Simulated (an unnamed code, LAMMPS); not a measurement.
# Molecular dynamics of glassy 77SiO2-6SrO-3MgO-10CaO-3Fe2O3 (mol %) (89 atoms), part 2 of 3

Aim: follow glassy 77SiO2-6SrO-3MgO-10CaO-3Fe2O3 (mol %) (89 atoms) for a short time with forces from DFT, then look at structure and electrons in the last frame.

unnamed code; Kohn-Sham DFT, PBE, PAW (set soft_2), plane waves.

The cell: 24 Si, 2 Sr, 1 Mg, 3 Ca, 2 Fe and 57 O. The quench rate of 100 K/ps far exceeds what a furnace or splat quench reaches. The network of bonds at the start is that of the classical potential that made the cell. Without a Hubbard term or exact exchange, open shells on Fe are likely too delocalised. Sampling is at Γ alone, for a cell whose shortest periodic width is 11 Å.

So far. Step 3 (Single point at the start): The r.m.s. force component of 0.93 eV/Å sets the starting point.

## Step 4: Dynamics started at 600 K

A Nosé–Hoover thermostat steers the temperature while disturbing the dynamics little. The time step is 1.0 fs.

Contents of input.yaml:

```yaml
crystal:
  lattice:
    - [10.5227, 0.0, 0.0]
    - [0.0, 10.5227, 0.0]
    - [0.0, 0.0, 10.5227]
  atoms:
    [... the 89 atom lines of step 3 ...]
magnetization:
  spin_polarized: true
kpoints:
  mp_grid: { grid: [1, 1, 1] }
hamiltonian:
  xc: pbe
scf:
  occupations: { method: fermi_dirac, width: 0.025 }
  lower_state_search: "off"
output:
  forces: true
md:
  timestep: 1.0
  n_steps: 60
  ensemble: nvt_nose_hoover
  temperature: 600
  initial_velocities: maxwell_boltzmann
  seed: 6457
```

Command:

```console
> dft run input.yaml --threads 4 --pin off --max-ram 8192MiB --backend cpu --events-out ev --progress --plain --runs-dir out
```

Numbers of over 12 decimals in the logs are rounded to 6 here.

The log of the run:

```text
Warning: md: disabling space-group detection — thermal motion breaks the input geometry's symmetry, so no spatial operation reduces the k-mesh or symmetrises the density; time reversal is kept, so that k and −k are solved as one point where they differ and the mesh holds both, and exact exchange and, on two spinor components, a DFT+U term hold to it where the run has them: [...]
[...]
Crystal: 89 atoms, lattice volume = 1165.149 Å³
Basis set: ecut = 420 eV, 22887 PW (Γ), exchange–correlation on 144×144×144 points (8 copies of the dense FFT grid, shifted against one another)
Bands: 359, of which v1, the nominal top of the filled ones, is band 265 counted from 1 (264 counted from 0)
Symmetry: 1 space group operations
k-points: 1
[...]
Starting moments: Σ|m| = 10 μB on 2 of 89 sites
[...]
SCF iter   1: F=—  HF=-71192.560064 eV  |F-HF|=—  |Δ(HF+E_count)|=         —  Δρ=1.28e-1 (↑1.28e-1 ↓1.28e-1)  dr2=8.05e2  dr2_m=6.37e1  M=-0.165 μB ∫|m|=0.962 μB  β_m=0.30  ethr=3.10e-3  ⟨swp⟩=7.0  Hψ=3417  notcnv=0  defer=149
[...]
SCF iter  24: F=-71113.789735 eV  HF=-71113.789735 eV  |F-HF|=6.25e-8  |Δ(HF+E_count)|=   1.53e-8  Δρ=1.58e-6 (↑1.58e-6 ↓1.49e-6)  dr2=9.27e-8  dr2_m=6.06e-9  M=-0.000 μB ∫|m|=9.964 μB  ethr=1.89e-11  ⟨swp⟩=2.5  Hψ=2363  notcnv=0
SCF 1 converged in 24 iterations: F = -71113.789735 eV  dr2 = 9.27e-8
[...]
md step     0: t =     0.00 fs  T =   600.0 K  F+E_penalty+E_count = -71113.78973468 eV  E_kin = 6.824928 eV  conserved = -71106.96480674 eV  (24 SCF iters)
[... from here on, the SCF cycles and remarks between the steps are left out ...]
md step     1: t =     1.00 fs  T =   598.1 K  F+E_penalty+E_count = -71113.76784992 eV  E_kin = 6.803439 eV  conserved = -71106.96441192 eV  (10 SCF iters)
md step     2: t =     2.00 fs  T =   591.7 K  F+E_penalty+E_count = -71113.69355407 eV  E_kin = 6.730230 eV  conserved = -71106.96333055 eV  (10 SCF iters)
md step     3: t =     3.00 fs  T =   582.1 K  F+E_penalty+E_count = -71113.58301676 eV  E_kin = 6.621215 eV  conserved = -71106.96183376 eV  (10 SCF iters)
md step     4: t =     4.00 fs  T =   571.3 K  F+E_penalty+E_count = -71113.45889227 eV  E_kin = 6.498721 eV  conserved = -71106.96026727 eV  (10 SCF iters)
md step     5: t =     5.00 fs  T =   561.4 K  F+E_penalty+E_count = -71113.34494219 eV  E_kin = 6.386185 eV  conserved = -71106.95897841 eV  (10 SCF iters)
md step     6: t =     6.00 fs  T =   554.1 K  F+E_penalty+E_count = -71113.26064157 eV  E_kin = 6.302830 eV  conserved = -71106.95823606 eV  (10 SCF iters)
md step     7: t =     7.00 fs  T =   550.3 K  F+E_penalty+E_count = -71113.21700342 eV  E_kin = 6.259559 eV  conserved = -71106.95816583 eV  (10 SCF iters)
md step     8: t =     8.00 fs  T =   550.1 K  F+E_penalty+E_count = -71113.21461703 eV  E_kin = 6.257016 eV  conserved = -71106.95872146 eV  (10 SCF iters)
md step     9: t =     9.00 fs  T =   552.6 K  F+E_penalty+E_count = -71113.24431091 eV  E_kin = 6.286227 eV  conserved = -71106.95970867 eV  (10 SCF iters)
md step    10: t =    10.00 fs  T =   556.6 K  F+E_penalty+E_count = -71113.29008586 eV  E_kin = 6.331466 eV  conserved = -71106.96085089 eV  (10 SCF iters)
md step    11: t =    11.00 fs  T =   560.4 K  F+E_penalty+E_count = -71113.33332669 eV  E_kin = 6.374389 eV  conserved = -71106.96187221 eV  (10 SCF iters)
md step    12: t =    12.00 fs  T =   562.5 K  F+E_penalty+E_count = -71113.35705249 eV  E_kin = 6.398212 eV  conserved = -71106.96256714 eV  (10 SCF iters)
md step    13: t =    13.00 fs  T =   561.8 K  F+E_penalty+E_count = -71113.34915372 eV  E_kin = 6.390919 eV  conserved = -71106.96283703 eV  (10 SCF iters)
md step    14: t =    14.00 fs  T =   558.0 K  F+E_penalty+E_count = -71113.30403671 eV  E_kin = 6.346902 eV  conserved = -71106.96269181 eV  (10 SCF iters)
md step    15: t =    15.00 fs  T =   550.9 K  F+E_penalty+E_count = -71113.22261202 eV  E_kin = 6.266981 eV  conserved = -71106.96222459 eV  (10 SCF iters)
md step    16: t =    16.00 fs  T =   541.3 K  F+E_penalty+E_count = -71113.11095185 eV  E_kin = 6.157092 eV  conserved = -71106.96157794 eV  (10 SCF iters)
md step    17: t =    17.00 fs  T =   529.8 K  F+E_penalty+E_count = -71112.97815238 eV  E_kin = 6.026189 eV  conserved = -71106.96090535 eV  (10 SCF iters)
md step    18: t =    18.00 fs  T =   517.3 K  F+E_penalty+E_count = -71112.83399678 eV  E_kin = 5.883943 eV  conserved = -71106.96033387 eV  (10 SCF iters)
md step    19: t =    19.00 fs  T =   504.5 K  F+E_penalty+E_count = -71112.68696702 eV  E_kin = 5.738775 eV  conserved = -71106.95993984 eV  (10 SCF iters)
md step    20: t =    20.00 fs  T =   492.0 K  F+E_penalty+E_count = -71112.54302707 eV  E_kin = 5.596653 eV  conserved = -71106.95973793 eV  (9 SCF iters)
md step    21: t =    21.00 fs  T =   480.1 K  F+E_penalty+E_count = -71112.40539167 eV  E_kin = 5.460853 eV  conserved = -71106.95967982 eV  (9 SCF iters)
md step    22: t =    22.00 fs  T =   468.8 K  F+E_penalty+E_count = -71112.27523356 eV  E_kin = 5.332655 eV  conserved = -71106.95967481 eV  (10 SCF iters)
md step    23: t =    23.00 fs  T =   458.3 K  F+E_penalty+E_count = -71112.15297431 eV  E_kin = 5.212582 eV  conserved = -71106.95963359 eV  (10 SCF iters)
[...]
md step    53: t =    53.00 fs  T =   501.7 K  F+E_penalty+E_count = -71112.44324345 eV  E_kin = 5.706860 eV  conserved = -71106.96065847 eV  (10 SCF iters)
md step    54: t =    54.00 fs  T =   497.5 K  F+E_penalty+E_count = -71112.38353463 eV  E_kin = 5.658462 eV  conserved = -71106.96054174 eV  (10 SCF iters)
md step    55: t =    55.00 fs  T =   492.8 K  F+E_penalty+E_count = -71112.31882756 eV  E_kin = 5.605339 eV  conserved = -71106.96026315 eV  (10 SCF iters)
md step    56: t =    56.00 fs  T =   488.1 K  F+E_penalty+E_count = -71112.25408669 eV  E_kin = 5.552393 eV  conserved = -71106.95988594 eV  (11 SCF iters)
md step    57: t =    57.00 fs  T =   484.0 K  F+E_penalty+E_count = -71112.19562703 eV  E_kin = 5.505782 eV  conserved = -71106.95957572 eV  (10 SCF iters)
md step    58: t =    58.00 fs  T =   480.9 K  F+E_penalty+E_count = -71112.14859447 eV  E_kin = 5.470475 eV  conserved = -71106.95952963 eV  (10 SCF iters)
md step    59: t =    59.00 fs  T =   478.9 K  F+E_penalty+E_count = -71112.11404919 eV  E_kin = 5.447454 eV  conserved = -71106.95985249 eV  (10 SCF iters)
md step    60: t =    60.00 fs  T =   477.6 K  F+E_penalty+E_count = -71112.08744159 eV  E_kin = 5.432270 eV  conserved = -71106.96046390 eV  (10 SCF iters)
SCF converged after 10 iterations
Magnetization: -0.0000 μB (265.0000 up, 265.0000 down)
Absolute magnetization: 9.8718 μB (∫|ρ↑−ρ↓|, with the PAW one-centre terms)
[...]
Per-site moments (μB) at R_I (Å): [(2.3089263049071944e-5, 0.656525), (9.855773053394955e-5, 0.671090), (2.1777128510415273e-5, 0.632311), (6.200281993207992e-6, 0.638463), (1.3947246609286597e-6, 0.663397), [...]
Free energy (F): -71112.087442 eV
[...]
Internal energy: -71112.087434 eV  (E = F + TS)
E sigma→0 (E₀):  -71112.087438 eV
Entropy (-TS):   -0.000008 eV (-0.000 meV/atom)
Fermi energy:    5.604480 eV
[...]
--- Forces (eV/Å), atoms counted from 1 ---
  atom   1  Si     0.91430502    -2.93501355    -1.10459522
  atom   2  Si     0.07145330     0.68427164     2.49039388
  atom   3  Si    -0.42130346    -0.02792465    -1.07957535
  atom   4  Si    -0.30175103     1.71763150     1.96777621
  atom   5  Si     1.30691737    -1.50311620    -0.73138297
  atom   6  Si     0.55482445     0.05991727    -0.75328225
  atom   7  Si     0.02632984     0.00358047    -0.28823184
  atom   8  Si    -3.18375261    -0.65585776    -0.33200373
  atom   9  Si     1.67363819    -0.25579706    -2.45694399
  atom  10  Si    -0.00496143     0.96869200    -0.08594778
  atom  11  Si     0.49204946     0.55080598     3.60389531
  atom  12  Si     0.99507065    -1.07048930     0.93028915
  atom  13  Si    -0.95773859     1.40516123    -0.31242278
  atom  14  Si    -0.80839982     1.86748796     0.67279338
[...]
atom  88  O     -0.18845144    -0.66236685     0.68525711
  atom  89  O     -0.85796758     0.20828722     1.30666755
  max |Σ_I F_I| component: 6.18e-5 eV/Å
--- MD trajectory: 60 steps, t = 0.0 → 60.0 fs ---
  final state: T = 477.6 K   F+E_penalty+E_count = -71112.08744159 eV   E_kin = 5.432270 eV
  conserved energy: peak-to-peak 6.641e-3 eV (7.462e-5 eV/atom) over 60.0 fs
```

Wall time 20 min (4 threads of Arm Neoverse V2, shared host); peak memory 2.5 GiB; 78 min of CPU time.

The program notes that it switched symmetry off.

The trajectory, sampled:

```
time (fs)  T (K)  potential (meV/atom)  conserved (meV/atom)
      0.0    600                   0.0                  0.00
      4.0    571                   3.7                  0.05
      8.0    550                   6.5                  0.07
     12.0    562                   4.9                  0.03
     16.0    541                   7.6                  0.04
     20.0    492                  14.0                  0.06
     24.0    448                  19.7                  0.06
     28.0    421                  23.3                  0.06
     32.0    410                  24.9                  0.06
     36.0    417                  24.2                  0.07
     40.0    460                  19.0                  0.05
     44.0    502                  14.0                  0.03
     48.0    513                  13.1                  0.04
     52.0    505                  14.5                  0.05
     56.0    488                  17.3                  0.06
     60.0    478                  19.1                  0.05
```

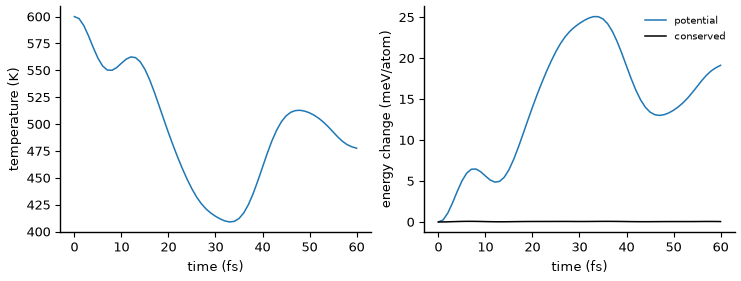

Temperature and energies against time.

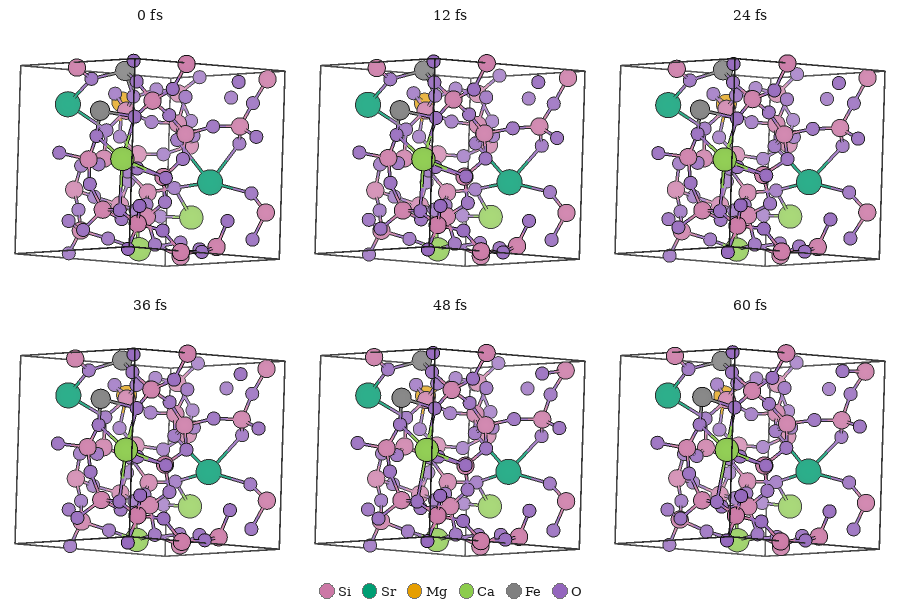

6 frames of the run. Bonds to atoms that aren't drawn are left out.

Mean square displacement from the first frame to the last: Si 0.023 Å², Sr 0.040 Å², Mg 0.062 Å², Ca 0.048 Å², Fe 0.064 Å², O 0.048 Å².

Mean square displacement against time lag:

```
time lag (fs)  Ca (Å²)  Fe (Å²)  Mg (Å²)   O (Å²)  Si (Å²)  Sr (Å²)
            5   6.1e-4   6.3e-4  0.00199  0.00179  0.00111   3.9e-4
           10  0.00240  0.00252  0.00739  0.00661  0.00405  0.00156
           15  0.00523  0.00560   0.0150   0.0131  0.00794  0.00344
           20  0.00890  0.00974   0.0232   0.0195   0.0119  0.00599
           25   0.0132   0.0148   0.0308   0.0247   0.0154  0.00914
           30   0.0179   0.0205   0.0370   0.0285   0.0180   0.0128
```

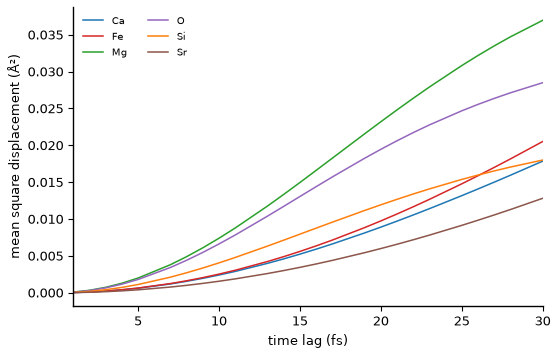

Mean square displacement, plotted against time lag.

Over the second half of 60 fs the temperature averages 471 K, rising from about 412 to 486 K (means over the first and last quarter of that half). The conserved energy stays within 0.075 meV/atom, peak to peak. From first frame to last Fe has the largest mean square displacement, 0.064 Å² at the end; the farthest move is 0.43 Å. The mean temperature of 471 K lies well off the 600 K of the input, so the thermostat hasn't yet brought the run to equilibrium. The run spans 0.06 ps, too short for its means to be equilibrium values.

## Step 5: Structure statistics late in the run

The g(r) is a mean over the second half.

Density 2.88 g/cm³, 13.09 Å³ an atom.

Mean of 17 frames. g(r), total and by pair (bins of 0.2 Å):

```
r (Å)  total   O-O  O-Si  O-Ca  O-Fe  O-Sr  O-Mg
 1.40   0.01  0.00  0.04  0.00  0.00  0.00  0.00
 1.60   3.17  0.00  9.18  0.00  0.00  0.00  0.00
 1.80   1.00  0.00  2.68  0.00  2.08  0.00  1.23
 2.00   0.26  0.00  0.03  0.18  5.16  0.00  6.21
 2.20   0.14  0.02  0.01  1.42  1.75  0.00  0.82
 2.40   0.47  0.47  0.05  3.29  1.56  2.57  0.00
 2.60   1.51  3.32  0.02  1.73  0.42  1.24  1.19
 2.80   1.36  2.64  0.32  0.65  0.16  1.53  0.00
 3.00   1.04  1.25  0.38  1.87  0.00  0.17  0.74
 3.20   0.84  0.81  0.47  0.62  0.32  0.61  0.94
 3.40   0.82  0.71  0.92  0.52  0.70  1.33  0.20
 3.60   0.99  0.66  1.31  0.58  1.04  1.21  1.78
 3.80   0.94  0.47  1.48  0.66  1.41  1.00  1.07
 4.00   1.13  0.62  1.79  0.95  1.16  1.52  1.53
 4.20   1.17  0.70  1.69  0.97  1.64  1.11  0.71
 4.40   1.06  0.93  1.18  1.10  1.33  1.37  2.29
 4.60   0.91  1.08  0.71  1.38  0.88  0.34  0.99
 4.80   1.02  1.25  0.64  1.33  1.40  1.58  0.99
 5.00   1.08  1.43  0.60  1.14  0.77  1.83  0.73
 5.20   1.01  1.35  0.69  0.93  0.69  0.67  0.89
```

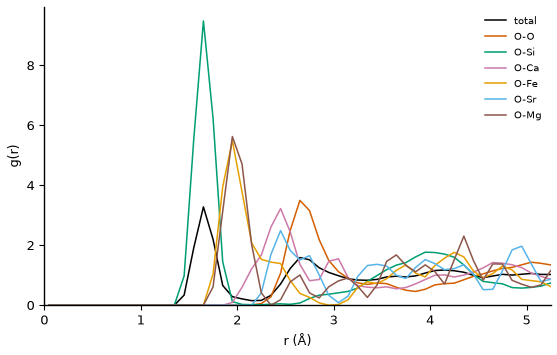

Pair distribution functions, lightly smoothed.

(Part 2 of 3 ends here.)

[Logs are printed without paths, hosts, clocks, repeated set-up lines and the standing remarks that a program may print on its own settings, such as how far it seeks lower states.]

[Hosts, paths, dates, database ids (printed as entryN), source tags and the programs' standing remarks are cut or masked in the printed files.]
